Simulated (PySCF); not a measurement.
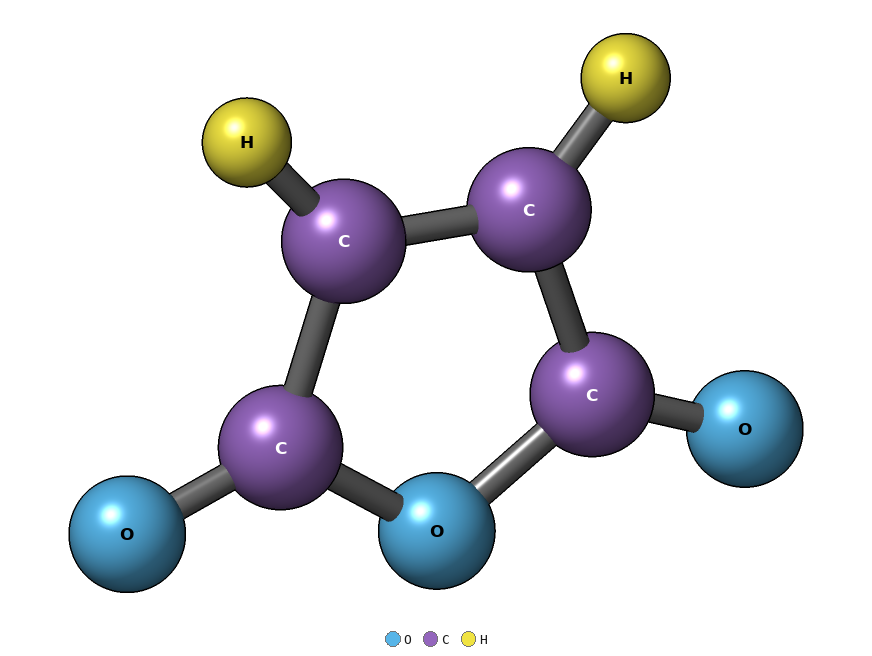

Rendered structure (ball-and-stick style). Every bond is drawn as one stick, whatever its order.

> What is the molecular formula?

C4H2O3, 9 atoms: 4 carbon, 2 hydrogen and 3 oxygen.

> What is its SMILES?

O=C1C=CC(=O)O1

> Give the symmetry (Schoenflies symbol).

C2v.

> How many atoms are distinct by symmetry?

5: 2 O, 2 C, 2 C, 1 O, 2 H.

> Does it have rings?

Independent rings (smallest set): 1 of 5 members.

The parts below concern this one geometry. Atoms keep their numbers from picture to picture. The computed structure is the end point of a PBE0-D3(BJ)/def2-SVP optimisation. No frequency run is at hand to confirm it as a minimum.

**Shape**

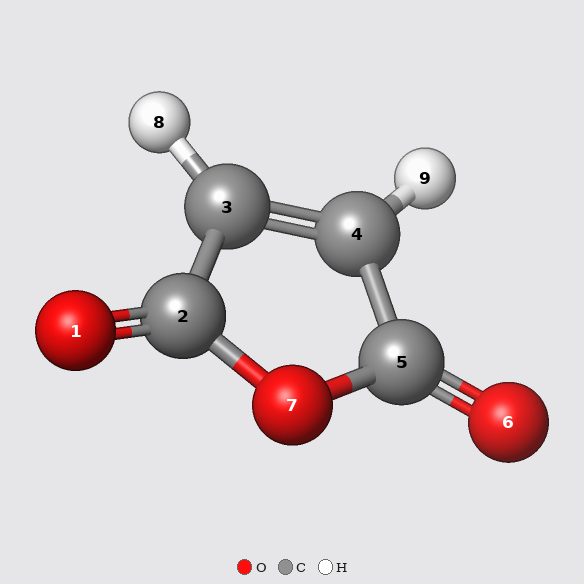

No frequency run is at hand to confirm it as a minimum.

Estimate the angles C2–C3–C4, C4–C3–H8, C2–C3–H8, O1–C2–C3, C3–C2–O7, O1–C2–O7, C2–O7–C5.

```tsv
angle	degrees
C2–C3–C4	107.8
C4–C3–H8	129.9
C2–C3–H8	122.3
O1–C2–C3	129.7
C3–C2–O7	107.4
O1–C2–O7	122.9
C2–O7–C5	109.5
```

**NMR shielding**

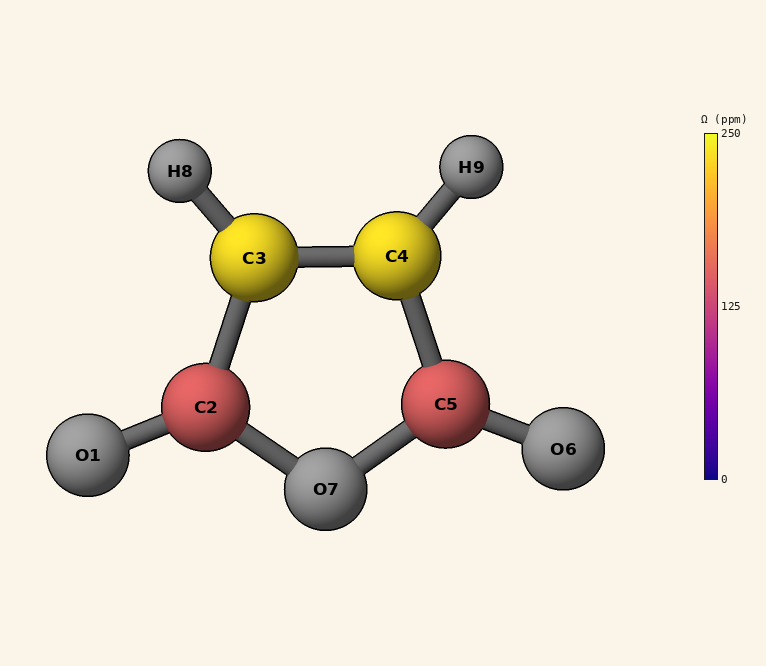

The C atoms are coloured by the span of their shielding tensor. No frequency run is at hand to confirm it as a minimum. Level of theory: GIAO LDA/pcSseg-2 NMR shielding, non-relativistic, gas phase (PySCF 2.14.0). Principal shieldings σ11 ≤ σ22 ≤ σ33, span Ω = σ33 − σ11, skew κ = 3(σiso − σ22)/Ω.

> Which C atom has the most anisotropic shielding?

C3, C4, with a span of 235 ppm.

Give the shielding tensors of the C atoms.

| atom | σ11 | σ22 | σ33 | σiso | Ω | κ |
| --- | --- | --- | --- | --- | --- | --- |
| C2, C5 | −93.7 | 43.1 | 55.0 | 1.5 | 148.6 | −0.84 |
| C3, C4 | −101.6 | 57.2 | 133.4 | 29.7 | 235.0 | −0.35 |

Shieldings and span in ppm.

**Electronic properties**

No frequency run is at hand to confirm it as a minimum. Method: PBE0/6-311+G(2d,p), gas phase (PySCF 2.14.0).

> Estimate the HOMO energy (Kohn–Sham orbital).

−8.81 eV.

> Give the dipole moment at this level.

4.21 D.

> Give the HOMO–LUMO gap at this level.

5.52 eV.

**Ring current**

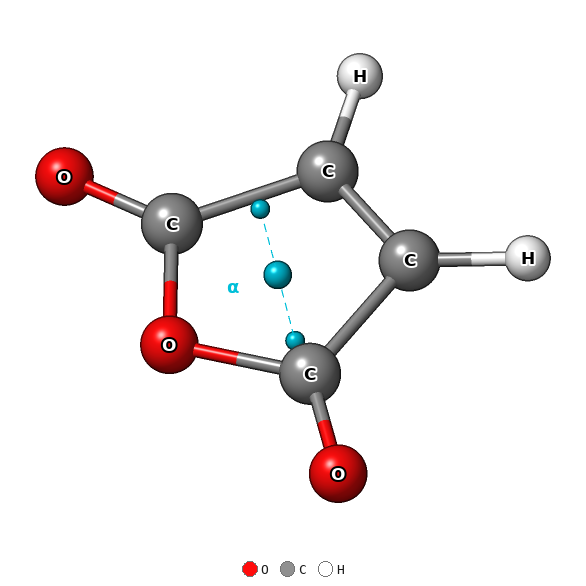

The small points mark where nucleus-independent chemical shifts (NICS) were computed: at the centre of each lettered ring and 1 Å above and below it. No frequency run is at hand to confirm it as a minimum. Level of theory: GIAO LDA/pcSseg-2 NMR shielding, non-relativistic, gas phase (PySCF 2.14.0).

Give NICS(0), NICS(1) and the out-of-plane component NICS(1)zz for each ring (means of the two sides).

| ring | members | NICS(0) | NICS(1) | NICS(1)zz |
| --- | --- | --- | --- | --- |
| α | C4O | 1.0 | −2.3 | −3.2 |

Values in ppm.

> What do the values say about the ring currents?

Ring α: weak, as in a non-aromatic ring. NICS is one index among several.

**Charges**

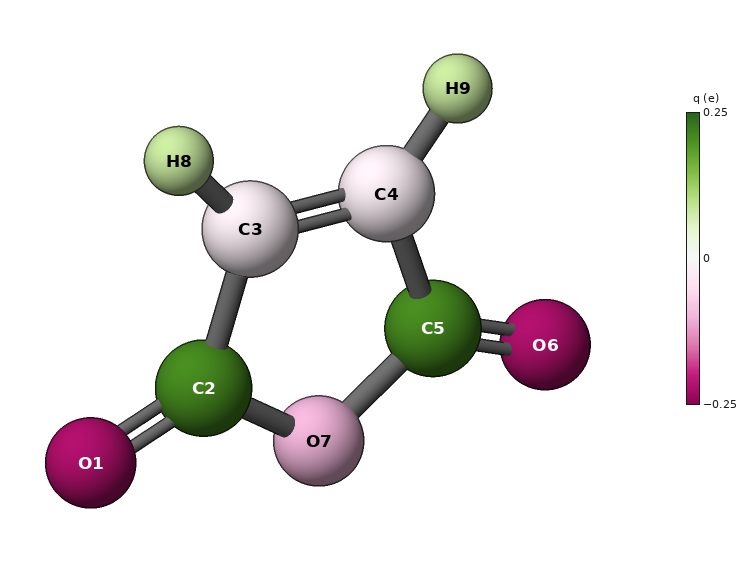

Atoms are coloured by their Hirshfeld charges. No frequency run is at hand to confirm it as a minimum. Level of theory: PBE0/6-31G*, gas phase (PySCF 2.14.0).

Give the Hirshfeld charges atom by atom.

```json
{"atom": "O1", "value (e)": "−0.22"}
{"atom": "C2", "value (e)": "0.21"}
{"atom": "C3", "value (e)": "−0.02"}
{"atom": "C4", "value (e)": "−0.02"}
{"atom": "C5", "value (e)": "0.21"}
{"atom": "O6", "value (e)": "−0.22"}
{"atom": "O7", "value (e)": "−0.10"}
{"atom": "H8", "value (e)": "0.08"}
{"atom": "H9", "value (e)": "0.08"}
```

Wall time of the runs with 9 atoms in the input: PBE0/6-31G* NMR shielding, 7 s; PBE0-D3(BJ)/def2-SVP geometry optimisation, 15 s; PBE0/6-311+G(2d,p) NMR shielding, 18 s; LDA/pcSseg-2 NMR shielding, 37 s. They ran on one thread (processor not recorded). This isn't a like-for-like benchmark.
